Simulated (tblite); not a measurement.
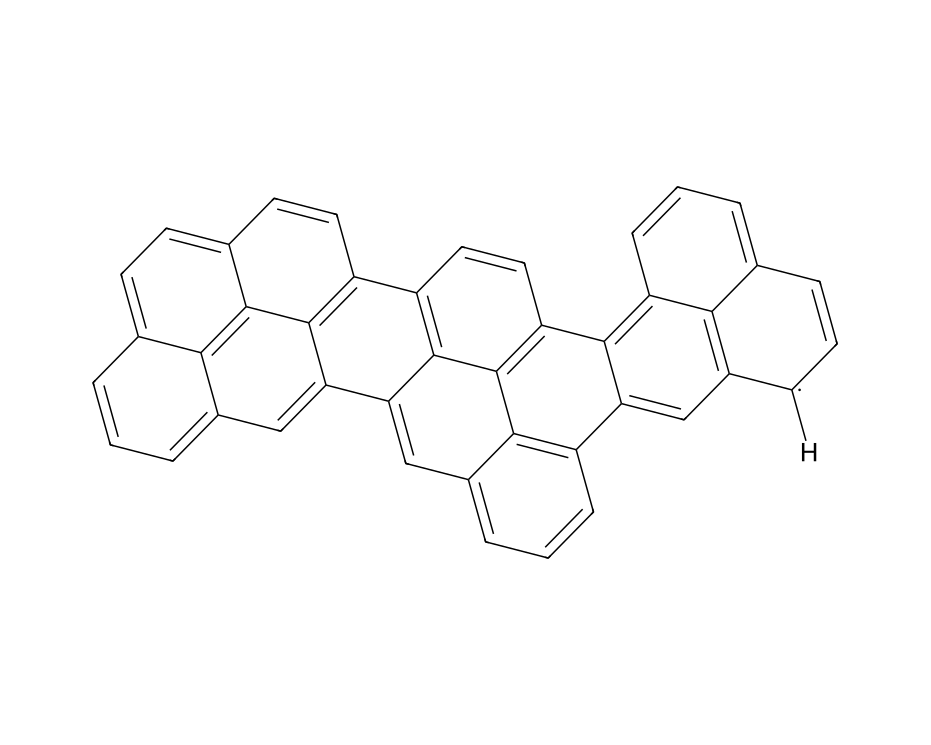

Simulated data, not a measurement (program: tblite).

2D structure. State: neutral, doublet.

Question: Write the SMILES.

Answer: [CH]1C=Cc2cccc3c2c1cc1c2cccc4cc5c6cc7cccc8ccc9ccc(c%10ccc(c31)c(c42)c%105)c6c9c87

Question: What is the molecular formula?

Answer: C43H21.

Time and hardware: the GFN2-xTB harmonic vibrations run behind this (64 atoms in its input) took 2.4 min on 2 threads of Intel Xeon at 2.5 GHz, with a peak memory of 0.18 GiB. The host was shared with other jobs.
